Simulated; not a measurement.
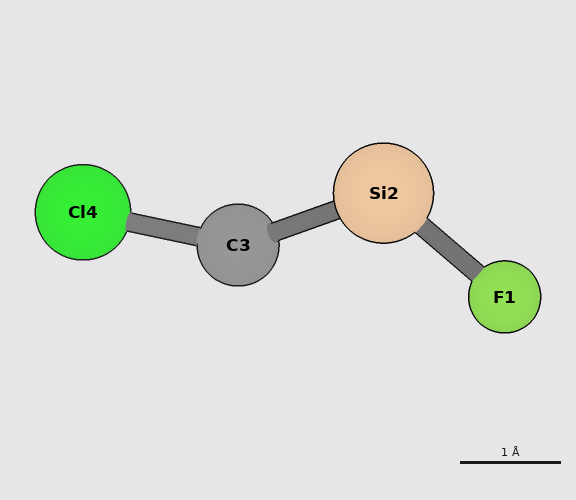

Orthographic view with a scale bar. The geometry was computed by an optimisation with PBE0-D4/def2-TZVP. No frequency run is at hand to confirm it as a minimum.

Give an XYZ file in the frame of the picture: x to the right, y up, z towards the viewer, origin at the mean of the atomic positions.

```xyz
4
CClFSi
F    2.03  -0.60   0.36
Si   0.81   0.44   0.50
C   -0.64  -0.08  -0.26
Cl  -2.20   0.25  -0.60
```

Time and hardware: the PBE0-D4/def2-TZVP run behind this (4 atoms in its input) took 12 s (wall time) on 2 threads of Arm Neoverse V2. The host was shared, so the time is rough. The program was a development build.
